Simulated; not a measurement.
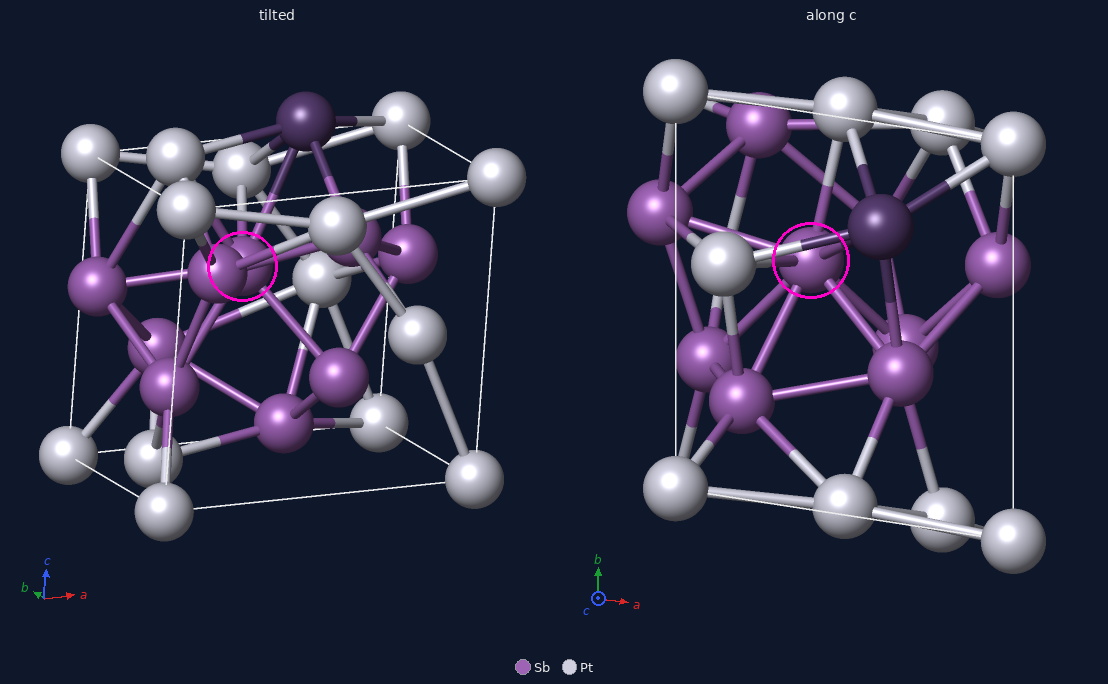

Shown here is a ball-and-stick view of the crystal, taken slightly off an axis and along the c axis. The parallelepiped is the simulation cell. The neighbours of the ringed atom that lie outside the box are added in fainter colours.

The box has a = 6.06 Å, b = 7.22 Å, c = 6.40 Å, α = 105.10°, β = 82.06°, γ = 100.56°.

Q: Work out the formula from the picture.

A: Sb₂Pt. The cell holds 8 Sb, 4 Pt, counting shared atoms by their share.

Q: Describe the circled atom and its bonds.

A: It is an antimony atom, bonded to six Sb and two Pt (about 2.9 to 3.1 Å to Sb, 2.8 Å to Pt).

Q: Can this be described as an ordered crystal structure?

A: No. The atoms show no order inside the cell (space group P1); it is a periodic model of a disordered solid.

Provenance: a made-up disordered cell; not relaxed. The program was used for an electronic-structure calculation on it.

At this level of theory the cell isn't at rest (force components up to 3.0 eV/Å), so its distances can differ from those at equilibrium, the more so the softer the solid.

Run time: the run behind this (12 atoms in its input) took 2.7 min of wall time on 2 threads (processor not recorded). The program was a development build.
